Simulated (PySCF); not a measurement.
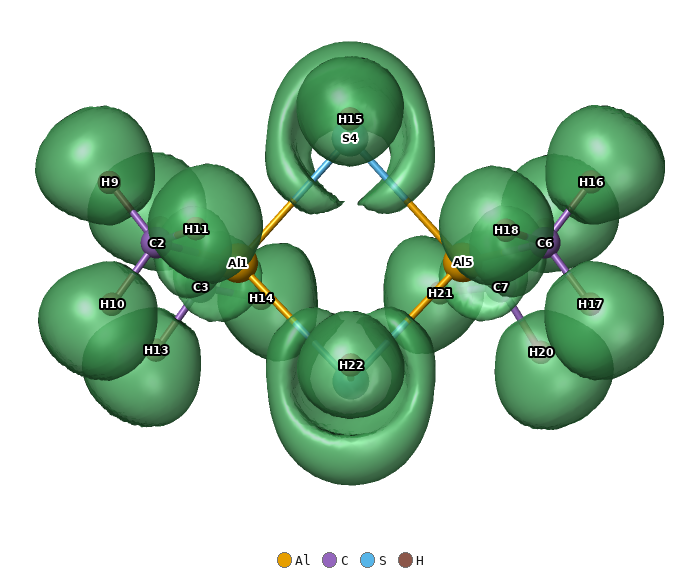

*C4H14Al2S2. Isosurface of the ELF at 0.85 (green), seen from one side. Only the valence region is drawn (cores and ρ < 0.01 e/Å³ removed).*

Geometry: PBE0-D3(BJ)/def2-SVP.

The calculation used PySCF, PBE0/pcSseg-1 Al:pcSseg-2, SCF density, gas phase, non-relativistic.

The calculation's input:

```
{"job": {"kind": "nmr", "xc": "PBE0", "basis": {"default": "pcSseg-1", "Al": "pcSseg-2"}}, "charge": 0, "multiplicity": 1}
Al     0.603682     1.252011    -0.793143
C      2.113810     1.172933    -2.036261
C     -0.442384     2.823094    -0.287402
S     -0.985910    -0.427021    -1.418875
Al    -0.665389    -1.209297     0.824100
C     -0.071755    -3.073849     0.771257
C     -2.133556    -0.462164     1.875664
S      1.236812     0.180095     1.253737
H      1.824281     1.538589    -3.035854
H      2.948797     1.804535    -1.688954
H      2.508615     0.151194    -2.164693
H     -0.953901     3.258706    -1.161761
H      0.200952     3.607853     0.144192
H     -1.217749     2.589050     0.460554
H     -0.098529    -1.266839    -1.998533
H     -0.885763    -3.739485     0.437626
H      0.235327    -3.416806     1.773847
H      0.782545    -3.237586     0.093641
H     -3.086677    -0.963001     1.637249
H     -1.953576    -0.591152     2.955976
H     -2.276120     0.615653     1.693846
H      2.152450    -0.651526     0.706779
```

Launched as:

```sh
OMP_NUM_THREADS=2 python probes_run.py task.json out
```

Question: Identify the bonds, lone pairs and shells in this picture.

Answer: The ELF exceeds this value in four regions between bonded Al–C atoms (shared pairs), 14 regions around hydrogen nuclei and two regions on S in which the atom's valence shell and bonds are merged. Profiles from the grid: C–Al (1.95 Å): the ELF peaks at about 0.95 between the atoms (a shared but strongly polarised pair). Al–S (2.39 Å): the ELF peaks at about 0.95 in the valence shell of S, 1.0 Å from its nucleus, and is about 0.90 at the midpoint.

Timing: the PBE0/pcSseg-1 Al:pcSseg-2 NMR shielding run behind this (22 atoms in its input) needed 39 s of wall time on 2 threads of Intel Xeon 6975P-C, with a peak memory of 2.1 GiB. The host was shared with other jobs, which can slow a run.
